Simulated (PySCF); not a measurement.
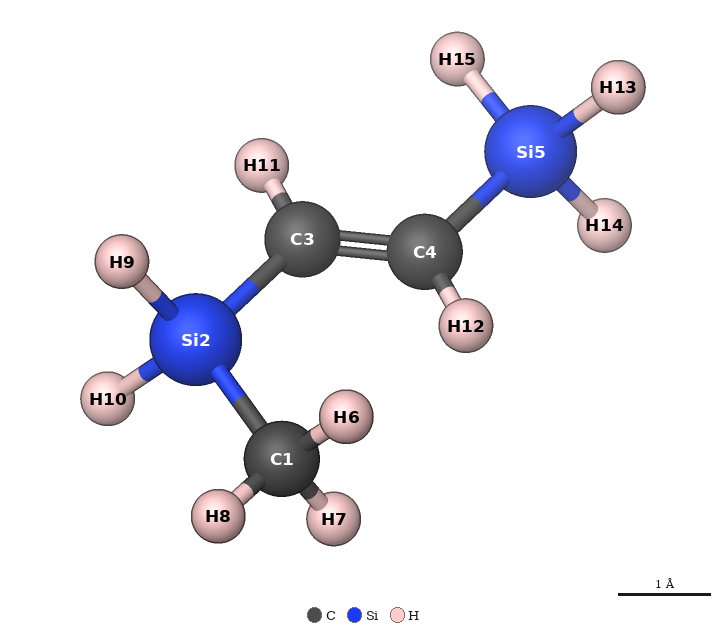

Atoms carry their numbers in the input. The computed structure is the end point of a PBE0-D3(BJ)/def2-SVP optimisation. No frequency run is at hand to confirm it as a minimum.

Give the bond lengths.

```tsv
bond	length (Å)	order
C1–Si2	1.877	single
C1–H6	1.101	single
C1–H7	1.101	single
C1–H8	1.101	single
Si2–C3	1.878	single
Si2–H9	1.499	single
Si2–H10	1.499	single
C3–C4	1.345	double
C3–H11	1.101	single
C4–Si5	1.873	single
C4–H12	1.100	single
Si5–H13	1.497	single
Si5–H14	1.497	single
Si5–H15	1.495	single
```

The PBE0-D3(BJ)/def2-SVP geometry optimisation behind this (15 atoms in its input) needed 73 s (wall time) on one thread (processor not recorded).
